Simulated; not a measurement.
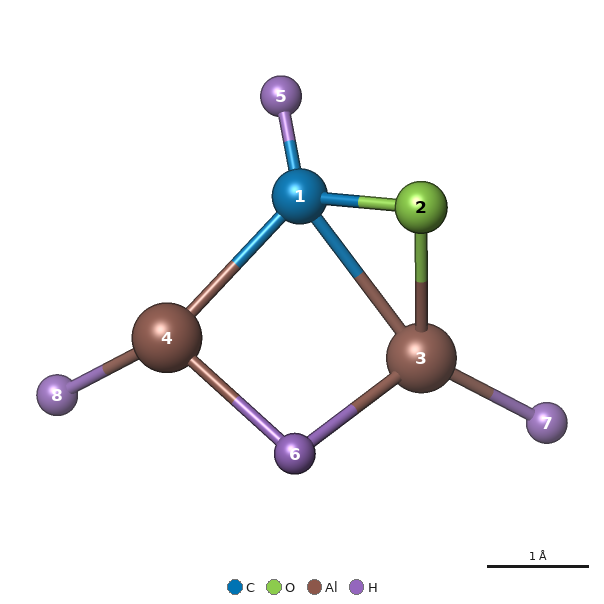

Numbered structure. The geometry was computed by an optimisation with PBE-D4/def2-SVP. No frequency run is at hand to confirm it as a minimum.

List the bonds and their lengths.

| bond | length (Å) |
| --- | --- |
| C1–O2 | 1.388 |
| C1–Al3 | 2.044 |
| C1–Al4 | 1.939 |
| C1–H5 | 1.112 |
| O2–Al3 | 1.799 |
| Al3–H6 | 1.785 |
| Al3–H7 | 1.579 |
| Al4–H6 | 1.774 |
| Al4–H8 | 1.596 |

Timing: the run behind this (8 atoms in its input) needed 36 s of wall time on 2 threads of Arm Neoverse V2. The host was shared, and the program was a development build.
